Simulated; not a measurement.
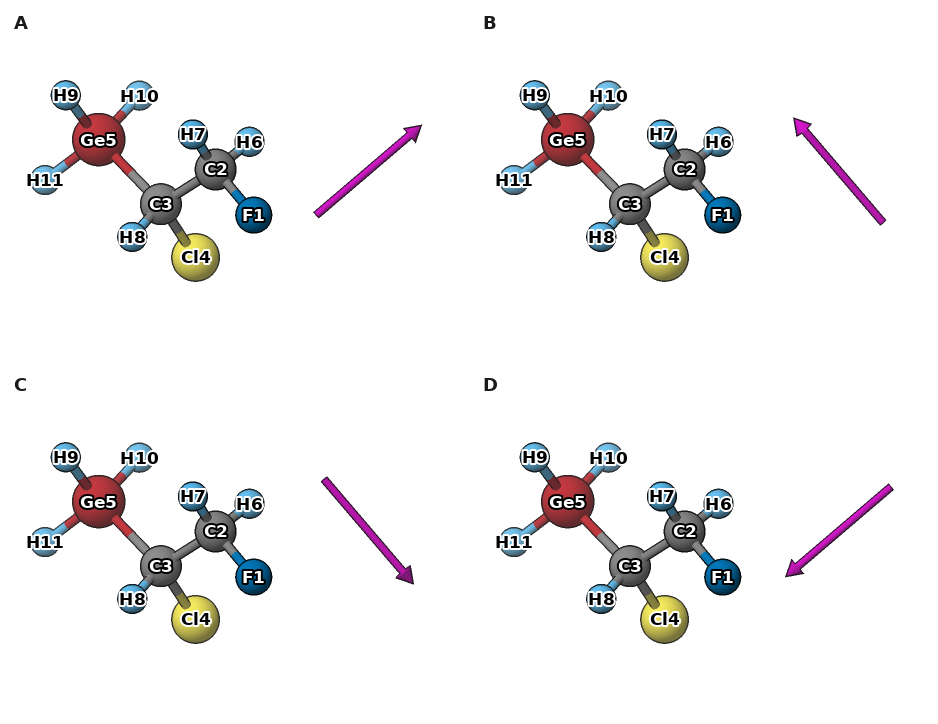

The same molecule four times, each with an arrow. The geometry was computed by an optimisation with PBE0-D4/def2-TZVP. No frequency run is at hand to confirm it as a minimum. Method: RKS PBE-D4/def2-TZVPP.

> Which arrow points along the dipole moment, from the negative to the positive end?

B. The dipole moment is 2.32 D; it points from the side of Cl4 to the side of H9 (the outermost atoms at the two ends).

Run time: the PBE-D4/def2-TZVPP single point behind this (11 atoms in its input) needed 4.8 s of wall time on 2 threads of AMD EPYC 7R13. The host was shared, so the time is rough. The program was a development build.
